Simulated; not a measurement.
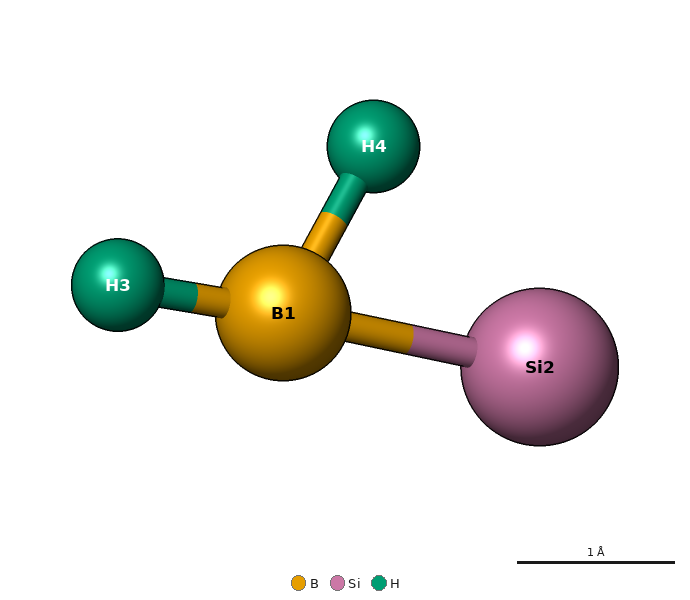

The atoms are numbered. The species is neutral and a spin doublet. Computed geometry: PBE0-D4/def2-TZVP optimisation. No frequency run is at hand to confirm it as a minimum.

Estimate the angles Si2–B1–H3, Si2–B1–H4, H3–B1–H4.

| angle | degrees |
| --- | --- |
| Si2–B1–H3 | 177.8 |
| Si2–B1–H4 | 66.2 |
| H3–B1–H4 | 116.0 |

Timing: the PBE0-D4/def2-TZVP run behind this (4 atoms in its input) took 8.5 s of wall time on 2 threads of Arm Neoverse V1. The host was shared, so the time is rough. The program was a development build.
